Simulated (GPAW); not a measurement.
## SnH3ClO: solvation calculation

- system: SnH3ClO, SMILES [OH][SnH2][Cl]
- method: BP86/szp(dzp), RKS, scalar-relativistic datasets, Held-Walter continuum solvent water (GPAW 26.7.0)

The geometry comes from this level: PBE0-D4/def2-TZVP.

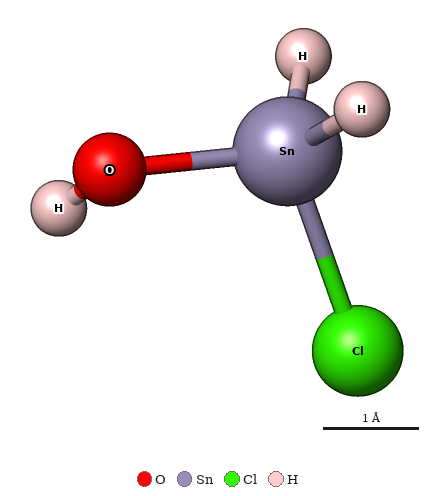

Figure 1. The structure (ball-and-stick view, seen at a tilt). Sticks mark near contacts. Bond lengths as drawn: Cl–Sn 2.33 Å, H–O 0.96 Å, H–Sn 1.69 to 1.70 Å and O–Sn 1.95 Å.

## Key numbers

```csv
quantity,value
outcome,converged
energy relative to the program's reference atoms,−19.0292 eV
basis functions,44
HOMO,−6.73 eV
LUMO,−1.35 eV
dipole moment,1.35 D
hardware,"1 thread of Intel Xeon (Granite Rapids), 16 GiB of memory available, shared host"
wall time,30 s
peak memory,0.56 GiB
```

## Notes

The record of the run, not the program, notes: datasets made with stock radii, not tested. On so coarse a grid the energy depends on the position of the molecule, which gives spurious forces.

## Input file (calc.py)
```python
import numpy as np
from ase.io import read
from ase.units import Debye, kcal, mol
from gpaw import GPAW, setup_paths
from gpaw.atom.configurations import parameters
from gpaw.atom.generator import Generator
from gpaw.solvation import SolvationGPAW, get_HW14_water_kwargs

atoms = read('run.xyz')
atoms.center(vacuum=4.5)

for symbol in ['Cl', 'H', 'O', 'Sn']:
    Generator(symbol, xcname='GGA_X_B88+GGA_C_P86', scalarrel=True, nofiles=True, txt=None).run(**parameters[symbol])
setup_paths.insert(0, '.')

calc = GPAW(mode='lcao',
            legacy_gpaw=True,
            basis='szp(dzp)',
            h=0.22,
            xc='GGA_X_B88+GGA_C_P86',
            maxiter=100,
            txt='run.txt')
atoms.calc = calc
e_gas = atoms.get_potential_energy()
mu_gas = np.linalg.norm(atoms.get_dipole_moment()) / Debye

solvent = get_HW14_water_kwargs()
calc = SolvationGPAW(mode='lcao',
                     basis='szp(dzp)',
                     h=0.22,
                     xc='GGA_X_B88+GGA_C_P86',
                     maxiter=100,
                     txt='solvated.txt',
                     **solvent)
atoms.calc = calc
e_sol = atoms.get_potential_energy()
mu_sol = np.linalg.norm(atoms.get_dipole_moment()) / Debye
dg = (e_sol - e_gas) / (kcal / mol)
print(f'Solvation free energy   {dg:.2f} kcal/mol')
print(f'Dipole {mu_gas:.3f} D in gas, {mu_sol:.3f} D in solution')
```

## File run.xyz
```
6

O     -1.416300    -0.543200    -0.285000
Sn     0.233200     0.397600     0.167300
Cl     1.828000    -1.233600     0.640800
H     -1.308200    -1.198200    -0.978800
H      0.825300     1.259600    -1.174900
H     -0.120000     1.253900     1.584400
```

Command:
```bash
OMP_NUM_THREADS=1 python calc.py
```

## The program's output
```
Solvation free energy   -2.98 kcal/mol
Dipole 0.966 D in gas, 1.349 D in solution
```

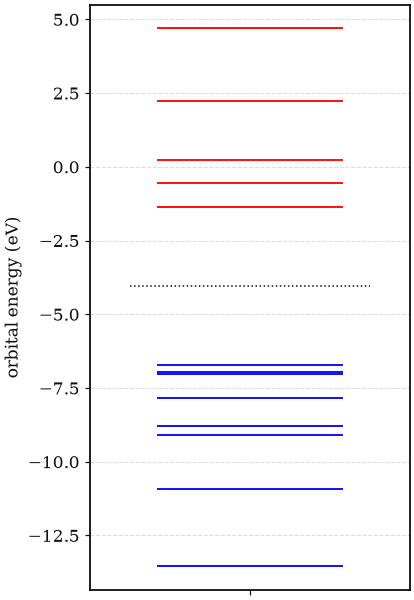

Figure 2. Orbital energies near the frontier; the dotted line parts filled from empty levels, and levels within 0.02 eV of each other stand side by side. Highest filled −6.73 eV, lowest empty −1.35 eV, 5.38 eV apart.
